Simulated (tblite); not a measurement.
## C4H10Sn: relaxed scan

System: C4H10Sn.
Method: GFN2-xTB relaxed scan under a harmonic restraint, gas phase (tblite 0.8.0).

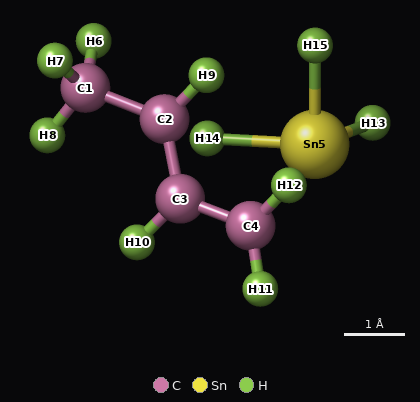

*The structure as given in the input (ball-and-stick view, seen at a tilt; atoms are numbered from 1 in the order of the input). Sticks mark near contacts.*

### Key numbers

```tsv
quantity	value
outcome	converged
hardware	1 CPU thread, shared host
wall time	1.8 s
peak memory	0.19 GiB
```

### The input
```
{"job": {"xc": "GFN2-xTB", "basis": "xTB", "coordinate": [["d", [4, 3], 1], ["d", [4, 1], -1]], "kind": "drive"}, "charge": 0, "multiplicity": 1}
C      1.941675     0.681862     0.378442
C      0.715244     0.208169    -0.312932
C      0.329678    -1.114380    -0.378252
C     -0.712912    -1.557306    -1.154582
Sn    -2.208597     0.397173     0.662230
H      1.726333     1.615985     0.902832
H      2.726282     0.898993    -0.358214
H      2.323651    -0.070550     1.071293
H      0.258143     0.910996    -0.999187
H      0.817453    -1.820831     0.281966
H     -0.988416    -2.598415    -1.148768
H     -1.078137    -0.950261    -1.963958
H     -3.487317     1.157381     1.745138
H     -0.584836     0.403951     1.523519
H     -1.778197     1.861880    -0.289714
```

The first line tells a small driver script what to run in tblite; the rest is the geometry in Å.

Launch command:
```bash
OMP_NUM_THREADS=1 python <driver script> task.json out
```

### Output
```
point  coordinate     E/eV
  0     -0.182     -428.10919
  1     -0.335     -428.12021
  2     -0.487     -428.12144
  3     -0.648     -428.30044
  4     -0.797     -428.32369
  5     -0.943     -428.32914
  6     -1.090     -428.31864
  7     -1.237     -428.29020
```

Hardware: one thread of Arm Neoverse V1. The machine was shared with other jobs.
